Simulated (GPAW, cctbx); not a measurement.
# SiO₂: does the functional change the density? PBE, LDA, RPBE and r²SCAN

SiO₂, trigonal, space group P3₁21 (No. 152); a = 5.026 Å and c = 5.526 Å. The same cell was run with PBE, LDA, RPBE and r²SCAN in GPAW, and the bars show how far three structure factors of the conventional cell lie from those by PBE. The geometry is the one relaxed with PBE. Core electrons are frozen as in free atoms, for r²SCAN as in those by PBE.

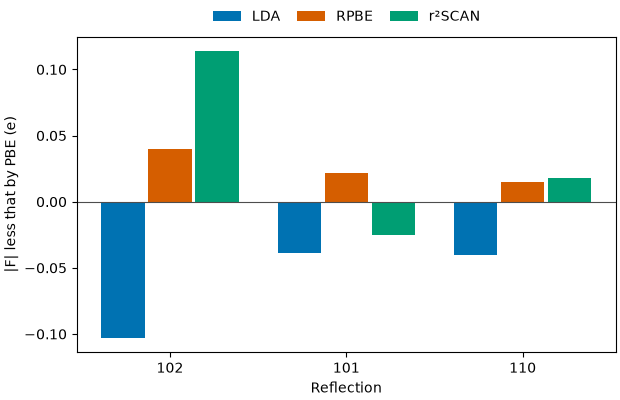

| functional | F(102) (e) | F(101) (e) | F(110) (e) |
| --- | --- | --- | --- |
| PBE | 7.906 | 40.187 | 18.357 |
| LDA | 7.803 | 40.148 | 18.317 |
| RPBE | 7.946 | 40.209 | 18.372 |
| r²SCAN | 8.020 | 40.162 | 18.375 |

The largest difference is 0.114 e, by r²SCAN on 102. For comparison, bonding itself changes |F| of 102 by 1.444 e with PBE, so the choice of functional is a small correction to it.

Unless a measurement is named, the values are calculated.

Wall times of the underlying runs (SiO2), on shared hosts:

| program | run | level | atoms | k-mesh | cutoff | hardware | runs | wall time |
| --- | --- | --- | --- | --- | --- | --- | --- | --- |
| GPAW | SCF and density | PBE | 9 | 4×4×4 | 550 eV | 4 MPI ranks of Arm Neoverse V1 | 1 | 18 s |
| cctbx | structure factors | – | – | – | – | 1 thread of Arm Neoverse V1 | 3 | 0.27 to 0.28 s each |
| GPAW | SCF and density | LDA | 9 | 4×4×4 | 550 eV | 4 MPI ranks of Arm Neoverse V1 | 1 | 18 s |
| GPAW | SCF and density | RPBE | 9 | 4×4×4 | 550 eV | 4 MPI ranks of Arm Neoverse V1 | 1 | 19 s |
| GPAW | SCF and density | r2SCAN | 9 | 4×4×4 | 550 eV | 4 MPI ranks of Arm Neoverse V1 | 1 | 41 s |

Each time is that of one step. Some steps read the files of earlier runs, which need not all be listed here.
